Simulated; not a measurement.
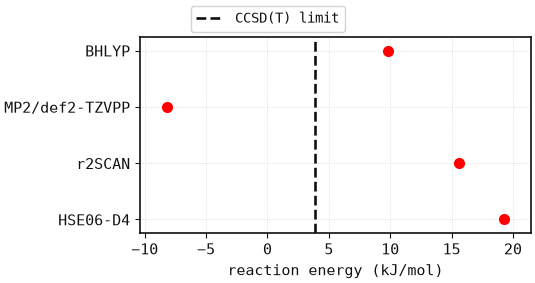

Electronic reaction energy of GeSiH₄F₂ (F[SiH](F)[GeH3]) + C₂H₇N (CNC) → C₂H₉GeN (C[N](C)[GeH3]) + SiH₂F₂ (F[SiH2]F) (SMILES in brackets) at several levels (functionals in def2-TZVPP unless a basis is named), isolated molecules at PBE0-D4 triple-zeta geometries, minima by their frequencies, no zero-point or thermal terms. The line is frozen-core CCSD(T) at the basis limit (MP2 extrapolated from triple and quadruple zeta, plus CCSD(T) less MP2 in a smaller set). No dispersion term is added to BHLYP and r2SCAN. The distance of MP2/def2-TZVPP to the limit includes basis error.

Q: What range do the values span, the line included?

A: From −8.2 kJ/mol (MP2/def2-TZVPP) to 19.3 kJ/mol (HSE06-D4).

Q: Which level comes closest to the line (CCSD(T) limit), and which misses most?

A: Closest BHLYP (9.8 kJ/mol), against 3.9 kJ/mol; farthest HSE06-D4 (19.3 kJ/mol).

Caveats: no scalar relativity up to krypton; outer-core shells are correlated without core-valence functions, which makes the correlated values less sure.
